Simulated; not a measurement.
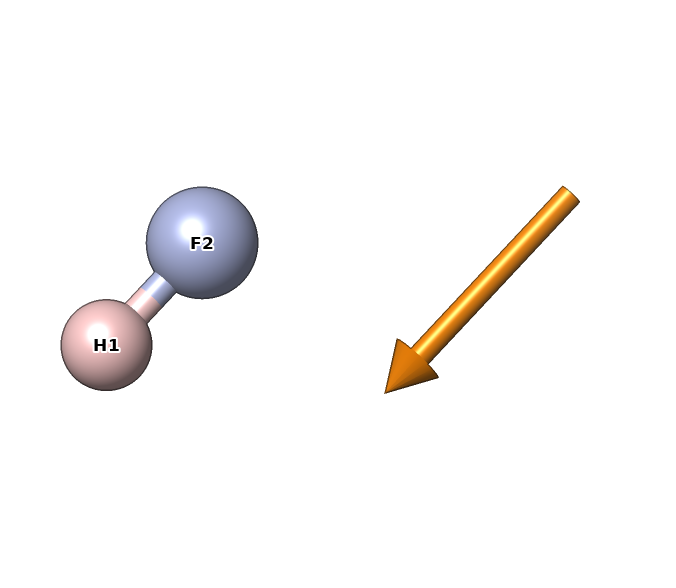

The arrow beside the molecule shows the direction of the dipole moment, from the negative to the positive end (its length means nothing). The computed structure is the end point of a PBE0-D4/def2-TZVP optimisation. Properties computed with RKS PBE0-D4/def2-TZVP.

**Estimate the dipole moment.**

1.93 D; it points from the side of F2 to the side of H1 (the outermost atoms at the two ends).

The PBE0-D4/def2-TZVP vibrational analysis behind this (2 atoms in its input) took 0.85 s on 4 threads of Arm Neoverse V1. The host was shared, so the time is rough. The program was a development build.
